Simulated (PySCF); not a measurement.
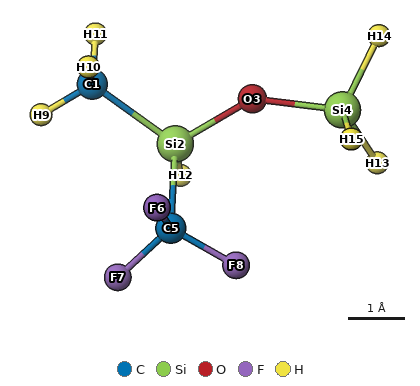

The structure as given in the input (ball-and-stick view, seen at a tilt; atoms are numbered from 1 in the order of the input). Bond lengths as drawn: C–F 1.34 to 1.35 Å, C–H 1.10 Å, C–Si 1.85 to 1.93 Å, H–Si 1.49 Å and O–Si 1.65 to 1.67 Å.

# Two runs on C2H7F3OSi2

System: C2H7F3OSi2.
Method of run A: GIAO PBE0/pcSseg-1 NMR shielding, non-relativistic, IEF-PCM benzene (PySCF 2.14.0).

The geometry comes from this level: PBE0-D3(BJ)/def2-SVP. Text and figures count atoms from 1; the logs count them from 0 in places.

**Input file, run A**
```
{"job": {"kind": "nmr", "xc": "PBE0", "basis": "pcSseg-1", "solvent": "benzene", "pop": true}, "charge": 0, "multiplicity": 1}
C     -1.176342     1.866406    -0.612950
Si    -0.420782     0.175309    -0.659044
O      1.161429     0.222078    -0.189927
Si     2.435583    -0.719251     0.327741
C     -1.314311    -0.963452     0.620532
F     -1.401308    -0.390882     1.832779
F     -2.562151    -1.282727     0.243396
F     -0.641047    -2.119192     0.783315
H     -2.231365     1.828178    -0.925598
H     -1.129712     2.277586     0.406744
H     -0.640306     2.550252    -1.288455
H     -0.561386    -0.498502    -1.980981
H      2.541081    -1.947615    -0.514100
H      3.678605     0.090028     0.192221
H      2.239784    -1.104895     1.754364
```

The first line tells a small driver script what to run in PySCF; the rest is the geometry in Å.

Command:
```bash
OMP_NUM_THREADS=1 python <driver script> task.json out
```

Hardware: 1 CPU thread, shared host.

**Output (run A)**
```
coarse grid: 14104 points
cycle   1  E = -1033.2132749230  dE =  8.574e-01  |g| = 1.106e+00  |ddm| = 3.418e+00
cycle   2  E = -1032.8829413016  dE =  3.303e-01  |g| = 1.768e+00  |ddm| = 1.758e+00
cycle   3  E = -1033.4197423996  dE = -5.368e-01  |g| = 1.423e-01  |ddm| = 1.246e+00
cycle   4  E = -1033.4227303685  dE = -2.988e-03  |g| = 7.688e-02  |ddm| = 1.536e-01
cycle   5  E = -1033.4237517819  dE = -1.021e-03  |g| = 1.121e-02  |ddm| = 4.876e-02
cycle   6  E = -1033.4237707145  dE = -1.893e-05  |g| = 3.636e-03  |ddm| = 8.949e-03
cycle   7  E = -1033.4237735605  dE = -2.846e-06  |g| = 5.942e-04  |ddm| = 2.968e-03
final grid: 129896 points
cycle   8  E = -1033.4986698583  dE = -3.279e-05  |g| = 9.217e-03  |ddm| = 1.690e-02
cycle   9  E = -1033.4986518592  dE =  1.800e-05  |g| = 1.371e-02  |ddm| = 1.417e-02
cycle  10  E = -1033.4986856737  dE = -3.381e-05  |g| = 1.139e-03  |ddm| = 8.726e-03
cycle  11  E = -1033.4986859214  dE = -2.478e-07  |g| = 2.891e-04  |ddm| = 9.780e-04
cycle  12  E = -1033.4986859355  dE = -1.402e-08  |g| = 8.158e-05  |ddm| = 2.016e-04
cycle  13  E = -1033.4986859363  dE = -8.054e-10  |g| = 2.583e-05  |ddm| = 5.467e-05
converged SCF energy = -1033.4986859363

GIAO shielding tensors (ppm)
atom      isotropic    diamagn.    paramagn.     s11        s22        s33       span
  0 C      188.795     256.156     -67.361    178.477    191.734    196.174     17.697
  1 Si     363.183     880.473    -517.290    297.932    379.673    411.945    114.012
  2 O      320.001     400.619     -80.618    281.331    330.985    347.687     66.356
  3 Si     385.126     878.236    -493.110    341.890    351.877    461.611    119.722
  4 C       51.069     253.318    -202.249     47.045     51.348     54.813      7.768
  5 F      261.257     476.027    -214.770    164.069    282.457    337.245    173.176
  6 F      262.763     473.303    -210.540    166.721    286.634    334.935    168.214
  7 F      259.419     476.077    -216.659    160.664    282.327    335.266    174.603
  8 H       31.048      28.750       2.298     26.346     28.437     38.363     12.017
  9 H       30.551      30.975      -0.424     26.210     28.806     36.637     10.427
 10 H       30.579      29.192       1.387     26.127     27.747     37.862     11.734
 11 H       26.413      29.211      -2.798     23.621     24.537     31.080      7.460
 12 H       26.187      28.471      -2.284     23.122     24.527     30.913      7.791
 13 H       26.292      27.861      -1.569     22.781     24.471     31.624      8.843
 14 H       26.167      29.075      -2.908     22.618     25.260     30.623      8.005
```

The input of run B differs as follows (lines with − go, lines with + come):
```diff
-"solvent": "benzene"
-"pop": true
+"solvent": "dimethylsulfoxide"
+"pop": false
```

Predict how the results change.

The total energy of run B is 1.4 kcal/mol lower: the change of the electrostatic solvation energy at this fixed geometry, without cavity or dispersion terms. The LUMO goes from 0.12 to 0.18 eV. The dipole moment goes from 2.21 to 2.41 D. Of all shieldings, the largest change is that of F8, by +1.7 ppm. The number of SCF iterations is the same.

**Output (run B)**
```
coarse grid: 14104 points
cycle   1  E = -1033.2171432757  dE =  8.538e-01  |g| = 1.101e+00  |ddm| = 3.417e+00
cycle   2  E = -1032.9026001870  dE =  3.145e-01  |g| = 1.742e+00  |ddm| = 1.725e+00
cycle   3  E = -1033.4222836598  dE = -5.197e-01  |g| = 1.359e-01  |ddm| = 1.207e+00
cycle   4  E = -1033.4249609089  dE = -2.677e-03  |g| = 7.403e-02  |ddm| = 1.444e-01
cycle   5  E = -1033.4259155563  dE = -9.546e-04  |g| = 1.072e-02  |ddm| = 4.660e-02
cycle   6  E = -1033.4259321025  dE = -1.655e-05  |g| = 3.507e-03  |ddm| = 8.475e-03
cycle   7  E = -1033.4259347230  dE = -2.621e-06  |g| = 5.551e-04  |ddm| = 2.787e-03
final grid: 129896 points
cycle   8  E = -1033.5008288533  dE = -3.284e-05  |g| = 9.199e-03  |ddm| = 1.688e-02
cycle   9  E = -1033.5008112712  dE =  1.758e-05  |g| = 1.363e-02  |ddm| = 1.409e-02
cycle  10  E = -1033.5008446275  dE = -3.336e-05  |g| = 1.113e-03  |ddm| = 8.587e-03
cycle  11  E = -1033.5008448620  dE = -2.345e-07  |g| = 2.788e-04  |ddm| = 9.244e-04
cycle  12  E = -1033.5008448749  dE = -1.298e-08  |g| = 7.965e-05  |ddm| = 1.936e-04
cycle  13  E = -1033.5008448757  dE = -7.699e-10  |g| = 2.462e-05  |ddm| = 5.377e-05
converged SCF energy = -1033.5008448757

GIAO shielding tensors (ppm)
atom      isotropic    diamagn.    paramagn.     s11        s22        s33       span
  0 C      189.166     256.323     -67.157    178.557    192.280    196.661     18.104
  1 Si     362.140     880.456    -518.316    295.576    378.041    412.803    117.228
  2 O      319.854     400.782     -80.928    281.935    329.862    347.765     65.830
  3 Si     384.993     878.201    -493.209    342.028    351.644    461.306    119.278
  4 C       50.761     253.571    -202.810     46.278     50.640     55.364      9.085
  5 F      262.800     476.211    -213.411    165.523    284.661    338.217    172.694
  6 F      263.997     473.408    -209.411    167.921    288.095    335.976    168.055
  7 F      261.146     476.287    -215.141    162.217    284.835    336.387    174.170
  8 H       30.927      28.616       2.311     26.177     28.274     38.331     12.154
  9 H       30.544      30.950      -0.405     26.174     28.789     36.670     10.496
 10 H       30.472      29.070       1.402     25.977     27.605     37.835     11.859
 11 H       26.383      29.168      -2.785     23.592     24.494     31.062      7.470
 12 H       26.185      28.458      -2.274     23.122     24.521     30.911      7.789
 13 H       26.286      27.839      -1.553     22.768     24.461     31.630      8.862
 14 H       26.203      29.120      -2.917     22.658     25.292     30.660      8.002
```

**The two runs side by side**

| quantity | run A | run B |
| --- | --- | --- |
| outcome | converged | converged |
| total energy (hartree) | −1033.498686 | −1033.500845 |
| HOMO (eV) | −8.74 | −8.72 |
| LUMO (eV) | 0.12 | 0.18 |
| dipole moment (D) | 2.21 | 2.41 |
| shielding of C1 (ppm) | 188.8 | 189.2 |
| shielding of Si2 (ppm) | 363.2 | 362.1 |
| shielding of O3 (ppm) | 320.0 | 319.9 |
| shielding of C5 (ppm) | 51.1 | 50.8 |
| shielding of F6 (ppm) | 261.3 | 262.8 |
| shielding of F7 (ppm) | 262.8 | 264.0 |
| shielding of F8 (ppm) | 259.4 | 261.1 |
| SCF iterations | 13 | 13 |
| basis functions | 185 | 185 |
| wall time (shared host) | 29 s | 26 s |

Hardware used for the timed runs behind this: one thread of Arm Neoverse V2. The machines were shared with other jobs.
